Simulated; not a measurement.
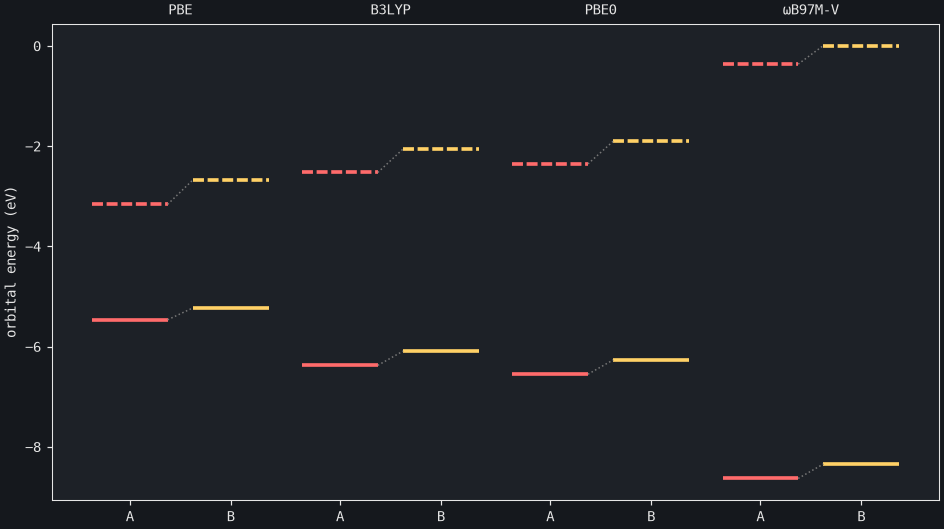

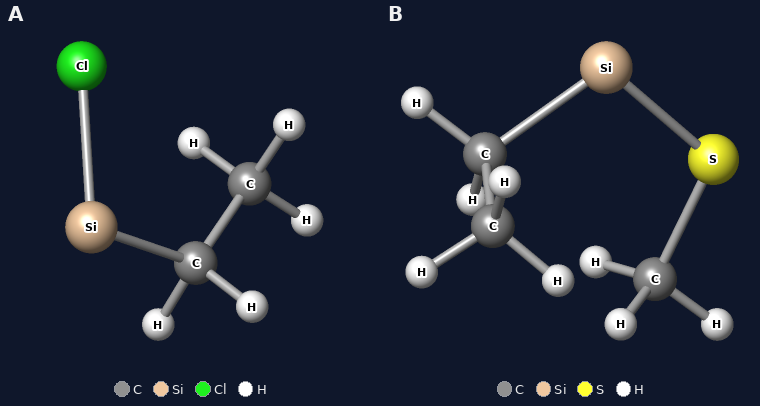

One change: A, C₂H₅ClSi (SMILES CC[Si]Cl), becomes B, C₃H₈SSi (SMILES CC[Si]SC). Cl on Si is replaced by CH₃S (bound through S). HOMO (solid) and LUMO (dashed) computed in def2-TZVPP at PBE0-D4/def2-TZVP geometries, both minima by their frequencies, gas phase. Empty levels above zero depend strongly on the basis.

Q: What does the change do to HOMO and LUMO?

A: PBE: the HOMO rises by 0.24 eV, the LUMO rises by 0.49 eV, and the separation goes from 2.30 to 2.55 eV. B3LYP: the HOMO rises by 0.28 eV, the LUMO rises by 0.47 eV, and the separation goes from 3.85 to 4.03 eV. PBE0: the HOMO rises by 0.29 eV, the LUMO rises by 0.45 eV, and the separation goes from 4.20 to 4.36 eV. ωB97M-V: the HOMO rises by 0.29 eV, the LUMO rises by 0.37 eV, and the separation goes from 8.27 to 8.35 eV.

Q: Do the functionals agree on the effect?

A: They agree on the direction for both levels; the HOMO shift lies between 0.24 and 0.29 eV and the LUMO shift between 0.37 and 0.49 eV, while the separations themselves differ by up to 6.0 eV between functionals.

Caveats: one conformer of each flexible molecule.
